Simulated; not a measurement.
## Run report: SiNH4, geometry relaxation

- system: SiNH4, multiplicity 2
- method: B3LYP/6-31G*, UKS

The geometry comes from this level: PBE0-D4/def2-TZVP. Figures and captions count atoms from 1; the log counts them from 0 in places.

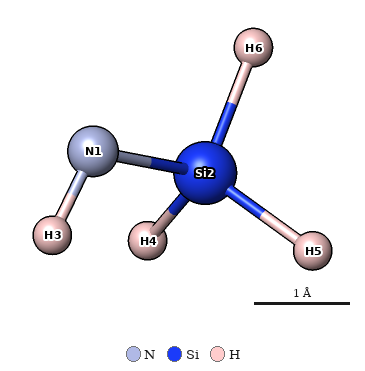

*The structure as given in the input (ball-and-stick view, seen at a tilt; atoms are numbered from 1 in the order of the input).*

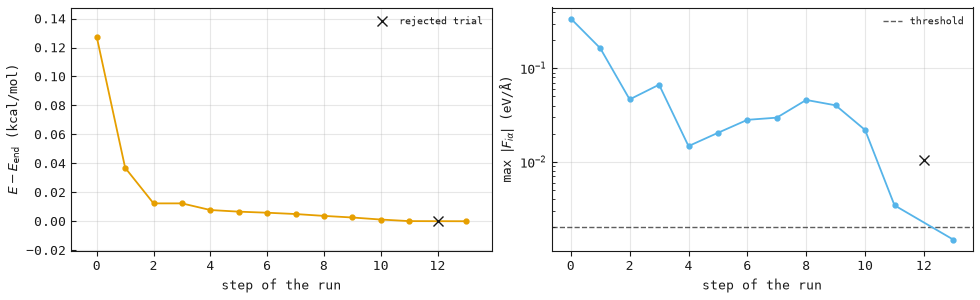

*Progress of the relaxation, step by step (the first geometry is step 0 here and step 1 in the log).*

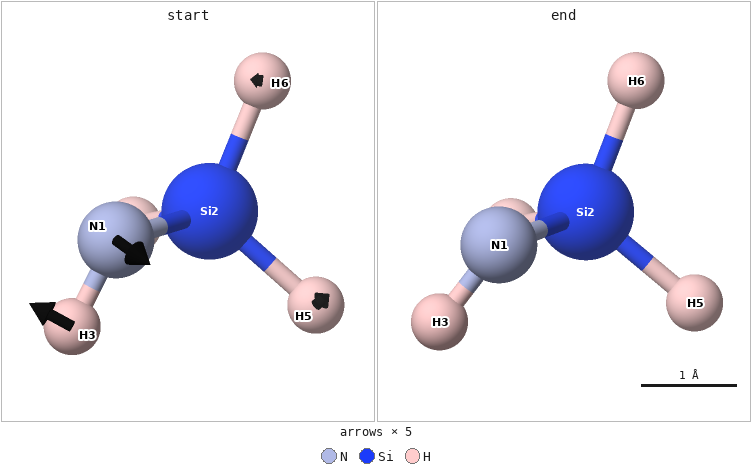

*Before (left) and after (right) the relaxation, at one scale (ball-and-stick view, seen at a tilt). The black arrows give the displacements, magnified 5 times.*

Over 13 geometry steps the energy falls by 0.13 kcal/mol. The largest force component goes from 0.34 to 0.0015 eV/Å. The line search rejected the trial step at point 12 (counted from 0) and went back. The largest moves after the best rigid fit, 0.10 Å, are those of N1 and H3. Largest moves by element: H 0.10 Å, N 0.10 Å, Si 0.01 Å. Among the contacts that change: N1–Si2 1.753 → 1.769 Å, N1–H3 1.023 → 1.029 Å. Among the angles that change: N1–Si2–H4 110.8° → 114.1°. (Atoms are counted from 1 in the order of the input.)

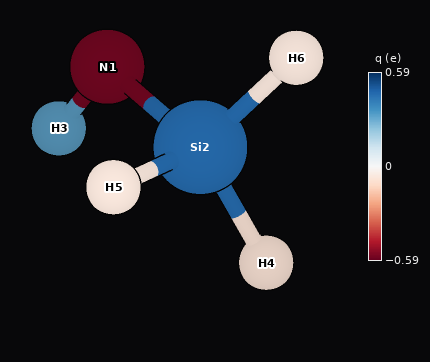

*Mulliken charges, as the colour of each atom (ball-and-stick view, seen at a tilt; atoms are numbered from 1 in the order of the input).*

By element: N −0.56, Si +0.45 and H −0.08 to +0.31 e.

The input and output of the run follow.

### The input
```yaml
crystal:
  periodic: [false, false, false]
  atoms:
    - {symbol: N, position_ang: [0.592100, -0.835200, 0.909500]}
    - {symbol: Si, position_ang: [-0.203700, 0.347600, -0.110000]}
    - {symbol: H, position_ang: [0.922800, -1.640700, 0.372700]}
    - {symbol: H, position_ang: [-1.310600, -0.282300, -0.885500]}
    - {symbol: H, position_ang: [0.789500, 0.911800, -1.068900]}
    - {symbol: H, position_ang: [-0.748100, 1.434800, 0.736200]}
basis:
  gaussian:
    orbitals: "6-31G*"
magnetization:
  spin_polarized: true
  initial_magnetization: 1
hamiltonian:
  xc: {name: B3LYP}
relax:
  f_tol: 0.002
output:
  orbitals: {seedname: orbitals}
```

Command:
```bash
dft run job.yaml --threads 1 --pin off --max-ram 3480MiB --events-out events.jsonl --progress --plain --runs-dir runs
```

### Log
```
The last accepted step is kept in runs//last_step.txt (removed where the run ends without a failure and the disk answers)
Functional definition: B3LYP
  name "B3LYP"
  parameter a0 = 0.2
  parameter ax = 0.72
  parameter ac = 0.81
  exchange = (1 - a0 - ax)*slater_x + ax*b88_x + a0*exact_x
  correlation = (1 - ac)*vwn_rpa_c + ac*lyp_c
466 factors; integrals over basis functions are off by at most 4.9e-4 eV
mean field evaluation 1: about -9426.7244 eV, gradient 3.0e1 eV
mean field evaluation 2: about -9418.3425 eV, gradient 5.0e1 eV
mean field evaluation 4: about -9430.9858 eV, gradient 1.1e0 eV
mean field evaluation 8: about -9431.0024 eV, gradient 1.6e-2 eV
mean field evaluation 16: about -9431.0024 eV, gradient 4.9e-5 eV
mean field -9431.00237775 eV, -346.5829448194 hartree, gradient 4.9e-5 eV, S^2 0.753326; 2 other end points of the search recorded, 0 dependent functions left out
the calculation of the forces begins
reference -9431.00257466 eV, -346.5829520557 hartree; 13, 12 occupied and 29, 30 virtual orbitals, 466 factors
relax step   1: F+E_penalty+E_count = -9431.00237775 eV  Δ(F+E_penalty+E_count) = +0.000e0 eV  max|allowed force component| = 3.393e-1 eV/Å  Δτ_max = 0.0000 Å  (37 SCF iters, accepted)
these checks for a lower state are left out or cut short: starts, cluster_reference, orbital_swaps, neighbouring_geometries, increment
466 factors; integrals over basis functions are off by at most 4.9e-4 eV
mean field -9431.00629563 eV, -346.5830887986 hartree, gradient 1.2e-5 eV, S^2 0.753356; 0 other end points of the search recorded, 0 dependent functions left out
[... from here on the field's lines of each further geometry are left out, up to the last ...]
relax step   2: F+E_penalty+E_count = -9431.00629563 eV  Δ(F+E_penalty+E_count) = -3.918e-3 eV  max|allowed force component| = 1.638e-1 eV/Å  Δτ_max = 0.0158 Å  (28 SCF iters, accepted)
relax step   3: F+E_penalty+E_count = -9431.00736185 eV  Δ(F+E_penalty+E_count) = -1.066e-3 eV  max|allowed force component| = 4.648e-2 eV/Å  Δτ_max = 0.0055 Å  (29 SCF iters, accepted)
relax step   4: F+E_penalty+E_count = -9431.00736210 eV  Δ(F+E_penalty+E_count) = -2.523e-7 eV  max|allowed force component| = 6.673e-2 eV/Å  Δτ_max = 0.0215 Å  (31 SCF iters, accepted)
relax step   5: F+E_penalty+E_count = -9431.00756122 eV  Δ(F+E_penalty+E_count) = -1.991e-4 eV  max|allowed force component| = 1.475e-2 eV/Å  Δτ_max = 0.0030 Å  (28 SCF iters, accepted)
relax step   6: F+E_penalty+E_count = -9431.00761034 eV  Δ(F+E_penalty+E_count) = -4.911e-5 eV  max|allowed force component| = 2.044e-2 eV/Å  Δτ_max = 0.0112 Å  (28 SCF iters, accepted)
relax step   7: F+E_penalty+E_count = -9431.00764226 eV  Δ(F+E_penalty+E_count) = -3.192e-5 eV  max|allowed force component| = 2.813e-2 eV/Å  Δτ_max = 0.0097 Å  (28 SCF iters, accepted)
relax step   8: F+E_penalty+E_count = -9431.00768073 eV  Δ(F+E_penalty+E_count) = -3.847e-5 eV  max|allowed force component| = 2.968e-2 eV/Å  Δτ_max = 0.0096 Å  (28 SCF iters, accepted)
relax step   9: F+E_penalty+E_count = -9431.00773650 eV  Δ(F+E_penalty+E_count) = -5.577e-5 eV  max|allowed force component| = 4.587e-2 eV/Å  Δτ_max = 0.0161 Å  (28 SCF iters, accepted)
relax step  10: F+E_penalty+E_count = -9431.00778475 eV  Δ(F+E_penalty+E_count) = -4.825e-5 eV  max|allowed force component| = 4.018e-2 eV/Å  Δτ_max = 0.0055 Å  (27 SCF iters, accepted)
relax step  11: F+E_penalty+E_count = -9431.00784635 eV  Δ(F+E_penalty+E_count) = -6.160e-5 eV  max|allowed force component| = 2.192e-2 eV/Å  Δτ_max = 0.0160 Å  (28 SCF iters, accepted)
relax step  12: F+E_penalty+E_count = -9431.00789289 eV  Δ(F+E_penalty+E_count) = -4.655e-5 eV  max|allowed force component| = 3.437e-3 eV/Å  Δτ_max = 0.0200 Å  (27 SCF iters, accepted)
relax step  13: F+E_penalty+E_count = -9431.00787737 eV  Δ(F+E_penalty+E_count) = +1.552e-5 eV  max|allowed force component| = 1.046e-2 eV/Å  Δτ_max = 0.0058 Å  (28 SCF iters, rejected (line search))
the calculation of the forces begins
reference -9431.00809413 eV, -346.5831548922 hartree; 13, 12 occupied and 29, 30 virtual orbitals, 466 factors
relax step  14: F+E_penalty+E_count = -9431.00789704 eV  Δ(F+E_penalty+E_count) = -4.145e-6 eV  max|allowed force component| = 1.478e-3 eV/Å  Δτ_max = 0.0029 Å  (27 SCF iters, accepted)
466 factors; integrals over basis functions are off by at most 4.8e-4 eV
mean field -9431.00789704 eV, -346.5831476493 hartree, gradient 1.7e-5 eV, S^2 0.753422; 3 other end points of the search recorded, 0 dependent functions left out
the calculation of the forces begins
reference -9431.00809413 eV, -346.5831548922 hartree; 13, 12 occupied and 29, 30 virtual orbitals, 466 factors
Total energy: -9431.00809413 eV, -346.5831548922 hartree
Atom 0 at     0.688682    -0.799906     0.893983 Å, force    -0.001168     0.001478    -0.000595 eV/Å
Atom 1 at    -0.202831     0.344789    -0.118545 Å, force     0.000728    -0.000960    -0.000931 eV/Å
Atom 2 at     0.850291    -1.698772     0.420554 Å, force     0.000062    -0.000301    -0.000254 eV/Å
Atom 3 at    -1.305835    -0.273438    -0.912994 Å, force     0.000100    -0.000521     0.000484 eV/Å
Atom 4 at     0.773638     0.950262    -1.072470 Å, force     0.000342    -0.000077     0.000290 eV/Å
Atom 5 at    -0.761945     1.413066     0.743473 Å, force    -0.000065     0.000383     0.001006 eV/Å
Dipole moment:    -0.078524    -0.132152    -0.286851 e Å
```

### Trajectory as extended XYZ (Å, eV, eV/Å), 14 frames, from step=1 to step=14
```
6
Properties=species:S:1:pos:R:3:forces:R:3 step=1 energy=-9431.00238
N     0.5921   -0.8352    0.9095    0.1014  -0.0741   0.3393
Si   -0.2037    0.3476   -0.1100   -0.1274   0.1816  -0.1074
H     0.9228   -1.6407    0.3727    0.0832  -0.1925  -0.1060
H    -1.3106   -0.2823   -0.8855   -0.0444   0.0231  -0.0528
H     0.7895    0.9118   -1.0689   -0.0023   0.0424  -0.0504
H    -0.7481    1.4348    0.7362   -0.0104   0.0195  -0.0227
6
Properties=species:S:1:pos:R:3:forces:R:3 step=2 energy=-9431.00630
N     0.5977   -0.8423    0.9168    0.0689  -0.0715   0.1638
Si   -0.2028    0.3447   -0.1073   -0.0952   0.1359  -0.1299
H     0.9304   -1.6523    0.3803    0.0192  -0.0526  -0.0387
H    -1.3140   -0.2703   -0.8929   -0.0070  -0.0053  -0.0041
H     0.7800    0.9191   -1.0740    0.0097   0.0012  -0.0047
H    -0.7492    1.4371    0.7312    0.0044  -0.0078   0.0136
6
Properties=species:S:1:pos:R:3:forces:R:3 step=3 energy=-9431.00736
N     0.6007   -0.8431    0.9203    0.0245  -0.0259   0.0422
Si   -0.2041    0.3464   -0.1105   -0.0245   0.0298  -0.0465
H     0.9313   -1.6564    0.3838   -0.0072   0.0058  -0.0117
H    -1.3164   -0.2683   -0.8961    0.0066   0.0001   0.0054
H     0.7795    0.9218   -1.0769   -0.0019  -0.0053   0.0075
H    -0.7490    1.4356    0.7334    0.0025  -0.0045   0.0030
6
Properties=species:S:1:pos:R:3:forces:R:3 step=4 energy=-9431.00736
N     0.6194   -0.8325    0.9194    0.0034   0.0155   0.0309
Si   -0.2043    0.3437   -0.1127   -0.0300   0.0667  -0.0039
H     0.9140   -1.6610    0.3879    0.0206  -0.0619  -0.0251
H    -1.3155   -0.2678   -0.9010    0.0056  -0.0145   0.0020
H     0.7788    0.9249   -1.0756    0.0039  -0.0085   0.0035
H    -0.7505    1.4286    0.7360   -0.0035   0.0027  -0.0073
6
Properties=species:S:1:pos:R:3:forces:R:3 step=5 energy=-9431.00756
N     0.6179   -0.8342    0.9196   -0.0018   0.0108   0.0002
Si   -0.2048    0.3462   -0.1122   -0.0005   0.0070   0.0079
H     0.9152   -1.6619    0.3858    0.0029  -0.0147  -0.0065
H    -1.3143   -0.2700   -0.8993    0.0007  -0.0033   0.0009
H     0.7795    0.9244   -1.0754    0.0006  -0.0010   0.0023
H    -0.7515    1.4314    0.7355   -0.0018   0.0013  -0.0049
6
Properties=species:S:1:pos:R:3:forces:R:3 step=6 energy=-9431.00761
N     0.6278   -0.8293    0.9181   -0.0037   0.0028  -0.0204
Si   -0.2047    0.3463   -0.1123    0.0054  -0.0013   0.0173
H     0.9055   -1.6659    0.3866    0.0008  -0.0022   0.0086
H    -1.3124   -0.2718   -0.9001   -0.0024  -0.0026  -0.0017
H     0.7796    0.9264   -1.0740    0.0017   0.0015  -0.0008
H    -0.7538    1.4302    0.7356   -0.0018   0.0018  -0.0031
6
Properties=species:S:1:pos:R:3:forces:R:3 step=7 energy=-9431.00764
N     0.6363   -0.8251    0.9161   -0.0007  -0.0098  -0.0281
Si   -0.2044    0.3462   -0.1123    0.0029   0.0001   0.0138
H     0.8971   -1.6699    0.3882   -0.0007   0.0088   0.0191
H    -1.3108   -0.2732   -0.9007   -0.0026  -0.0015  -0.0027
H     0.7794    0.9289   -1.0729    0.0019   0.0015  -0.0020
H    -0.7556    1.4291    0.7356   -0.0009   0.0010   0.0000
6
Properties=species:S:1:pos:R:3:forces:R:3 step=8 energy=-9431.00768
N     0.6446   -0.8210    0.9135    0.0030  -0.0211  -0.0297
Si   -0.2041    0.3460   -0.1126   -0.0010   0.0033   0.0068
H     0.8892   -1.6742    0.3912   -0.0019   0.0175   0.0248
H    -1.3096   -0.2741   -0.9019   -0.0016  -0.0003  -0.0022
H     0.7789    0.9318   -1.0722    0.0015   0.0005  -0.0014
H    -0.7571    1.4275    0.7360   -0.0001   0.0000   0.0018
6
Properties=species:S:1:pos:R:3:forces:R:3 step=9 energy=-9431.00774
N     0.6583   -0.8141    0.9086    0.0098  -0.0459  -0.0356
Si   -0.2037    0.3457   -0.1137   -0.0045   0.0071  -0.0029
H     0.8769   -1.6820    0.3980   -0.0065   0.0401   0.0354
H    -1.3081   -0.2747   -0.9047    0.0009   0.0012  -0.0003
H     0.7778    0.9370   -1.0718   -0.0004  -0.0014   0.0007
H    -0.7592    1.4240    0.7375    0.0007  -0.0012   0.0027
6
Properties=species:S:1:pos:R:3:forces:R:3 step=10 energy=-9431.00778
N     0.6623   -0.8120    0.9066    0.0093  -0.0402  -0.0294
Si   -0.2036    0.3457   -0.1144   -0.0040   0.0044  -0.0035
H     0.8734   -1.6846    0.4013   -0.0065   0.0367   0.0292
H    -1.3078   -0.2743   -0.9060    0.0008   0.0014   0.0002
H     0.7771    0.9389   -1.0721   -0.0006  -0.0013   0.0019
H    -0.7595    1.4225    0.7386    0.0009  -0.0010   0.0015
6
Properties=species:S:1:pos:R:3:forces:R:3 step=11 energy=-9431.00785
N     0.6754   -0.8058    0.8998    0.0035  -0.0219  -0.0135
Si   -0.2045    0.3443   -0.1173    0.0068   0.0102   0.0060
H     0.8642   -1.6923    0.4117   -0.0071   0.0213   0.0120
H    -1.3094   -0.2730   -0.9100    0.0044  -0.0008  -0.0015
H     0.7761    0.9446   -1.0704   -0.0031  -0.0053  -0.0056
H    -0.7598    1.4181    0.7401   -0.0045  -0.0035   0.0027
6
Properties=species:S:1:pos:R:3:forces:R:3 step=12 energy=-9431.00789
N     0.6908   -0.7986    0.8926   -0.0005  -0.0012   0.0023
Si   -0.2031    0.3448   -0.1190    0.0024   0.0010   0.0034
H     0.8485   -1.6995    0.4218   -0.0001  -0.0007  -0.0003
H    -1.3059   -0.2736   -0.9135   -0.0010   0.0001  -0.0010
H     0.7740    0.9504   -1.0720   -0.0014   0.0023  -0.0021
H    -0.7623    1.4124    0.7441    0.0006  -0.0015  -0.0024
6
Properties=species:S:1:pos:R:3:forces:R:3 step=13 energy=-9431.00788 accepted=F
N     0.6863   -0.8011    0.8951    0.0042   0.0003  -0.0031
Si   -0.2018    0.3450   -0.1189   -0.0105   0.0009  -0.0005
H     0.8513   -1.6988    0.4206   -0.0002   0.0020  -0.0011
H    -1.3056   -0.2736   -0.9123    0.0041   0.0005   0.0002
H     0.7731    0.9518   -1.0739    0.0012  -0.0057   0.0048
H    -0.7614    1.4127    0.7435    0.0012   0.0020  -0.0004
6
Properties=species:S:1:pos:R:3:forces:R:3 step=14 energy=-9431.00790
N     0.6887   -0.7999    0.8940   -0.0012   0.0015  -0.0006
Si   -0.2028    0.3448   -0.1185    0.0007  -0.0010  -0.0009
H     0.8503   -1.6988    0.4206    0.0001  -0.0003  -0.0003
H    -1.3058   -0.2734   -0.9130    0.0001  -0.0005   0.0005
H     0.7736    0.9503   -1.0725    0.0003  -0.0001   0.0003
H    -0.7619    1.4131    0.7435   -0.0001   0.0004   0.0010
```

### Key numbers

- outcome: converged
- total energy: −346.583155 hartree
- basis functions: 42
- largest force: 0.002 eV/Å
- ⟨S²⟩: 0.753
- SCF solution under orbital rotations: stable
- HOMO (either spin): −7.47 eV
- LUMO (either spin): −3.47 eV
- dipole moment: 1.56 D
- hardware: 1 thread of Arm Neoverse N1, 112 GiB of memory available, shared host
- wall time: 38 s
- peak memory: 0.11 GiB
